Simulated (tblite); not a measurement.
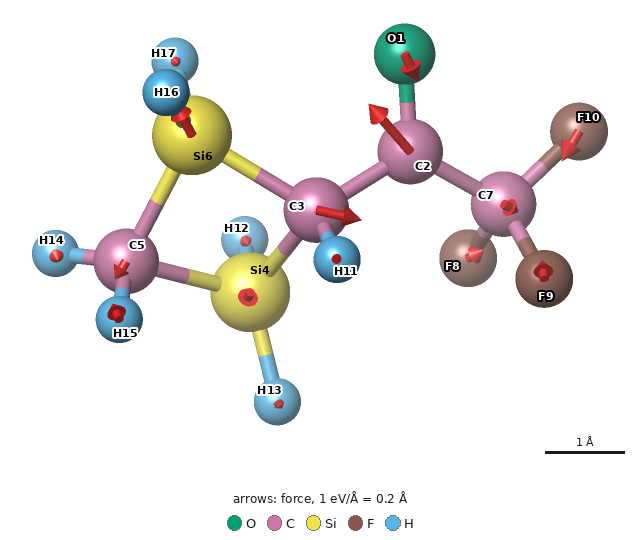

Starting geometry of C$_{4}$H$_{7}$F$_{3}$OSi$_{2}$ with the computed forces as red arrows. Style: ball-and-stick. Shown from a free direction.

Method: GFN2-xTB geometry optimisation, gas phase in tblite 0.8.0. 

Q: What follows when this structure is relaxed?

A: It isn't relaxed: the largest force vector, on C2, is 4.62 eV/Å. The final displacements have little in common with the starting forces (cosine between the two patterns 0.15). After 150 geometry steps the energy has fallen by 26.1 kcal/mol. O1 moves most after the best rigid fit: 1.49 Å. By element the largest moves are O 1.49 Å, H 1.44 Å, F 1.36 Å, C 0.57 Å, Si 0.53 Å. Some distances before and after: C3–Si6 1.850 → 1.935 Å, C3–Si4 1.885 → 1.967 Å, C2–C7 1.482 → 1.553 Å, C7–F10 1.390 → 1.332 Å. Bond angles that change, for instance: O1–C2–C3 114.9° → 126.8°, C3–C2–C7 123.0° → 113.9°, C5–Si6–H17 107.7° → 116.3°. Among other motions, torsion angles change about C2–C3 by about 50°, C3–Si6 by about 40°, C3–Si4 by about 40°.

Timing: the GFN2-xTB geometry optimisation behind this (17 atoms in its input) took 2.5 s (wall time) on one thread of Arm Neoverse N1, with a peak memory of 0.18 GiB. The host was shared with other jobs.
